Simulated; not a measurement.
# TiN/SiC/MgB₂, plane by plane

A film of SiC between TiN and MgB₂, with empty space beyond the electrodes. The picture shows the structure after relaxing the atoms with PBE.

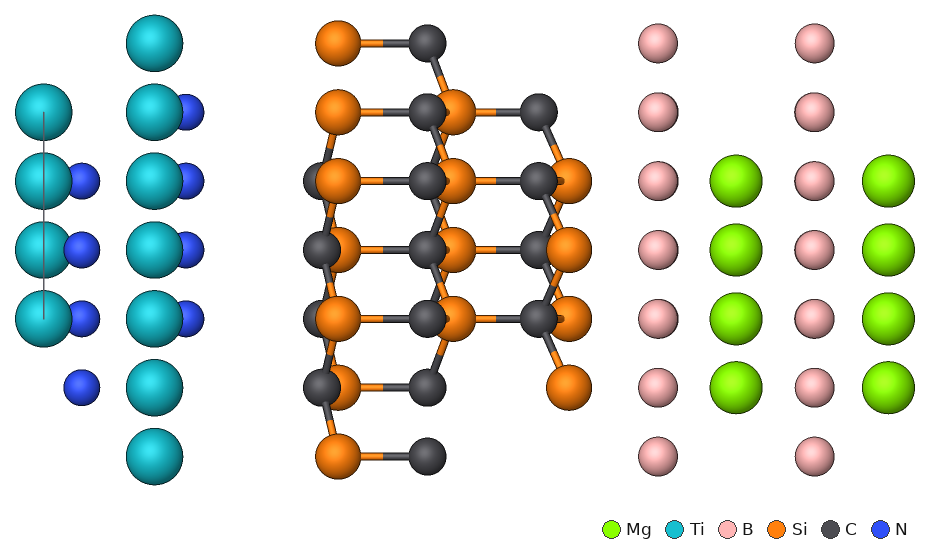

SiC has the zinc-blende structure here. Left to right the picture shows four planes of TiN, six planes that each hold Si or C, and four planes of MgB₂. From its first to its last plane the SiC film measures 5.56 Å. Next to it the electrodes' nearest planes stand 3.06 Å away on the left and 2.01 Å on the right. To share one net in the plane, the materials are stretched (+) or compressed (−) along the interface: TiN by +3.0 % and MgB₂ by +0.9 %.

| plane | atoms | distance to the next (Å) |
| --- | --- | --- |
| 1 | 1 Ti | 0.86 |
| 2 | 1 N | 1.64 |
| 3 | 1 Ti | 0.71 |
| 4 | 1 N | 3.06 |
| 5 | 1 C | 0.36 |
| 6 | 1 Si | 2.01 |
| 7 | 1 C | 0.58 |
| 8 | 1 Si | 1.92 |
| 9 | 1 C | 0.68 |
| 10 | 1 Si | 2.01 |
| 11 | 2 B | 1.75 |
| 12 | 1 Mg | 1.76 |
| 13 | 2 B | 1.67 |
| 14 | 1 Mg |  |

The run (relaxation of atoms, PBE, Mg2Ti2Si3B4C3N2, 16 atoms, k-mesh 8×8×1, cutoff 420 eV) took 59 s on 4 threads of Arm Neoverse V1, shared host.
